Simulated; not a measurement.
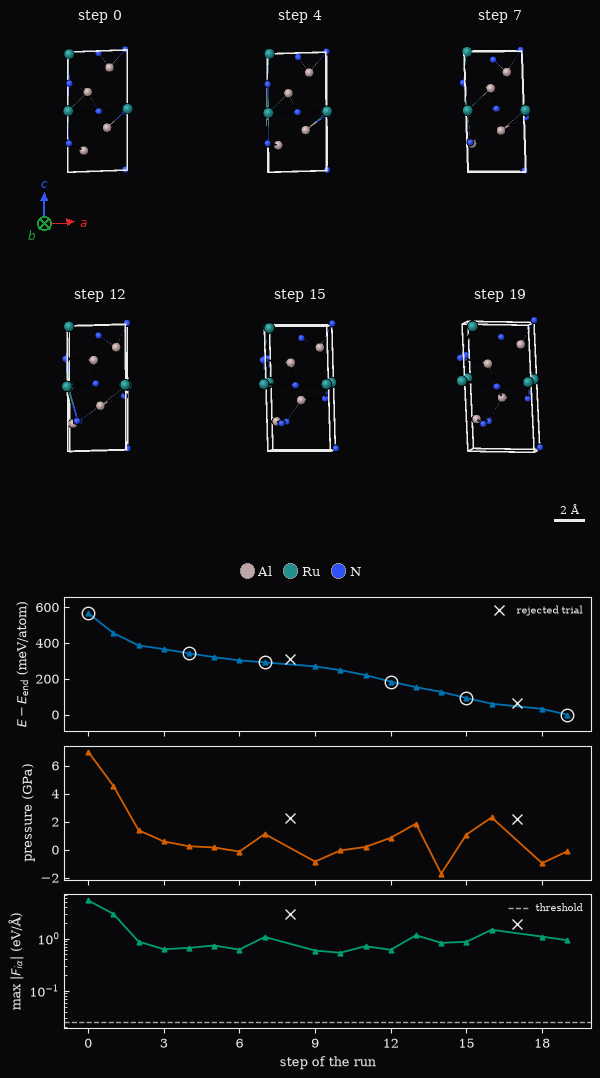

Frames of a relaxation of crystalline Al$_{2}$RuN$_{3}$ (a generated structure, set up in P1) (coarse preliminary run), marked on the history of the run. Style: ball-and-stick. Shown: the cell of the calculation, along the b axis.

The calculation used DFT PBE, scalar-relativistic, plane waves, PAW.

The input:
```yaml
crystal:
  lattice:
    - [-2.8079986447, 1.6285630308, 2.4350166805]
    - [0.1261615412, -3.2859639531, 2.5906124448]
    - [5.7200528344, 3.0258449595, 5.1288881359]
  atoms:
    - { symbol: Al, position: [0.6606763947, 0.6297954193, 0.3588713176] }
    - { symbol: Al, position: [0.70074349, 0.6904567282, 0.8586517206] }
    - { symbol: Al, position: [0.2694202958, 0.3679625189, 0.1755686735] }
    - { symbol: Al, position: [0.3333988476, 0.3087818997, 0.6616085446] }
    - { symbol: Ru, position: [1.0056613615, 0.0066784378, 0.5099861539] }
    - { symbol: Ru, position: [0.0226043761, 0.0248637904, -0.0169912706] }
    - { symbol: "N", position: [0.5156351873, -0.061630649, 0.9834954903] }
    - { symbol: "N", position: [0.5209392919, 0.0201742268, 0.4982526358] }
    - { symbol: "N", position: [1.018247977, -0.0023088235, 0.2405392344] }
    - { symbol: "N", position: [0.0248492147, 0.008311172, 0.7385596387] }
    - { symbol: "N", position: [-0.0337123028, 0.5049768995, 0.0044098176] }
    - { symbol: "N", position: [-0.0384641338, 0.50193838, 0.4870480437] }
basis:
  ecutwfc: 420
kpoints:
  mp_grid: { grid: [6, 6, 4] }
hamiltonian:
  xc: pbe
scf:
  occupations: { method: gaussian, width: 0.2 }
  lower_state_search: "off"
output:
  forces: true
  stress: true
  eigenvalues: true
relax:
  adjacent_minimum: "off"
  f_tol: 0.025
  max_steps: 60
  cell: { stress_tol: 0.25 }
```

Launched with:
```bash
dft run input.yaml --threads 1 --pin off --max-ram 2560MiB --backend cpu --events-out ev --progress --plain --runs-dir out
```

Q: What happens along the run?

A: The run was cut off at its time limit before the relaxation converged, so the last structure is only a point on the way. The energy falls by 568 meV per atom in 17 accepted moves (19 points after the start). The largest force component goes from 5.4 to 0.94 eV/Å. The pressure goes from 7.00 to −0.11 GPa. The line search rejected the trial steps at points 8, 17 of the run, counted from 0. The largest move relative to the cell is that of N9, 1.18 Å roughly along [3 −2 0]. Largest moves by element: N 1.18 Å, Al 0.94 Å, Ru 0.60 Å. The drawn cell changes as follows: a 4.058 → 4.553 Å (+12.2 %), b 4.186 → 3.707 Å (−11.5 %), c 8.257 → 8.772 Å (+6.2 %), α 83.2° → 79.3°, β 87.7° → 92.7°, γ 88.0° → 77.7°; the volume changes by +1.8 %. Some distances before and after: Al1–N9 2.263 → 4.088 Å, Al2–N10 3.341 → 1.856 Å, Al1–N9 (another image) 3.113 → 1.876 Å, Al4–N7 3.021 → 1.872 Å. New near contacts form, among them: Al1–N8 (2.74 → 2.18 Å), Al1–N9 (another periodic image) (3.11 → 1.88 Å), Al2–N10 (3.34 → 1.86 Å), Al3–N12 (2.92 → 1.85 Å). Near contacts open, among them: Al1–N9 (2.26 → 4.09 Å), Al4–N12 (2.20 → 2.92 Å), Ru5–N9 (2.23 → 3.33 Å), Ru6–N7 (2.10 → 3.11 Å). Bond angles that change, for instance: N10–Ru5–N12 102.4° → 161.5°, Ru5–N10–Ru6 176.9° → 118.5°, N12–Ru5–N12 165.6° → 112.7°. The space group stays P1 (No. 1). From step 0 to 4: Al3 moves most (0.58 Å), volume −1.2 %, energy −225 meV per atom. From step 4 to 7: Al4 moves most (0.50 Å), volume +0.8 %, energy −50.4 meV per atom. From step 7 to 12: Al and N atoms move most (0.41 Å), energy −108 meV per atom. From step 12 to 15: Al1 moves most (0.43 Å), volume +1.3 %, energy −91.2 meV per atom. From step 15 to 19: Ru6 moves most (0.36 Å), volume +0.7 %, energy −93.0 meV per atom.

```json
{"step": "0", "E − E(0), meV/atom": "0.00", "largest force component, eV/Å": "5.4080", "pressure, GPa": "7.00", "volume, Å³/atom": "11.593", "note": ""}
{"step": "1", "E − E(0), meV/atom": "-112.16", "largest force component, eV/Å": "2.9941", "pressure, GPa": "4.56", "volume, Å³/atom": "11.412", "note": ""}
{"step": "2", "E − E(0), meV/atom": "-180.90", "largest force component, eV/Å": "0.8827", "pressure, GPa": "1.40", "volume, Å³/atom": "11.350", "note": ""}
{"step": "3", "E − E(0), meV/atom": "-201.70", "largest force component, eV/Å": "0.6286", "pressure, GPa": "0.59", "volume, Å³/atom": "11.406", "note": ""}
{"step": "4", "E − E(0), meV/atom": "-225.33", "largest force component, eV/Å": "0.6687", "pressure, GPa": "0.25", "volume, Å³/atom": "11.459", "note": ""}
{"step": "5", "E − E(0), meV/atom": "-246.56", "largest force component, eV/Å": "0.7407", "pressure, GPa": "0.17", "volume, Å³/atom": "11.551", "note": ""}
{"step": "6", "E − E(0), meV/atom": "-264.57", "largest force component, eV/Å": "0.6172", "pressure, GPa": "-0.13", "volume, Å³/atom": "11.564", "note": ""}
{"step": "7", "E − E(0), meV/atom": "-275.75", "largest force component, eV/Å": "1.0830", "pressure, GPa": "1.12", "volume, Å³/atom": "11.548", "note": ""}
{"step": "8", "E − E(0), meV/atom": "-256.70", "largest force component, eV/Å": "3.0025", "pressure, GPa": "2.27", "volume, Å³/atom": "11.540", "note": "rejected"}
{"step": "9", "E − E(0), meV/atom": "-298.32", "largest force component, eV/Å": "0.5925", "pressure, GPa": "-0.84", "volume, Å³/atom": "11.586", "note": ""}
{"step": "10", "E − E(0), meV/atom": "-318.87", "largest force component, eV/Å": "0.5387", "pressure, GPa": "-0.05", "volume, Å³/atom": "11.551", "note": ""}
{"step": "11", "E − E(0), meV/atom": "-346.76", "largest force component, eV/Å": "0.7176", "pressure, GPa": "0.20", "volume, Å³/atom": "11.556", "note": ""}
{"step": "12", "E − E(0), meV/atom": "-383.43", "largest force component, eV/Å": "0.6136", "pressure, GPa": "0.86", "volume, Å³/atom": "11.558", "note": ""}
{"step": "13", "E − E(0), meV/atom": "-414.13", "largest force component, eV/Å": "1.1648", "pressure, GPa": "1.86", "volume, Å³/atom": "11.614", "note": ""}
{"step": "14", "E − E(0), meV/atom": "-440.69", "largest force component, eV/Å": "0.8327", "pressure, GPa": "-1.70", "volume, Å³/atom": "11.971", "note": ""}
{"step": "15", "E − E(0), meV/atom": "-474.68", "largest force component, eV/Å": "0.8723", "pressure, GPa": "1.09", "volume, Å³/atom": "11.711", "note": ""}
{"step": "16", "E − E(0), meV/atom": "-506.69", "largest force component, eV/Å": "1.4818", "pressure, GPa": "2.31", "volume, Å³/atom": "11.567", "note": ""}
{"step": "17", "E − E(0), meV/atom": "-503.75", "largest force component, eV/Å": "1.9001", "pressure, GPa": "2.21", "volume, Å³/atom": "11.669", "note": "rejected"}
{"step": "18", "E − E(0), meV/atom": "-535.57", "largest force component, eV/Å": "1.0958", "pressure, GPa": "-0.95", "volume, Å³/atom": "11.787", "note": ""}
{"step": "19", "E − E(0), meV/atom": "-567.70", "largest force component, eV/Å": "0.9363", "pressure, GPa": "-0.11", "volume, Å³/atom": "11.799", "note": ""}
```

The PBE cell relaxation behind this (12 atoms in its input) was stopped at its time limit after 9.8 min of wall time on one thread of Intel Xeon Gold 6455B (Sapphire Rapids), with a peak memory of 0.67 GiB. The host was shared with other jobs. The program was a development build.
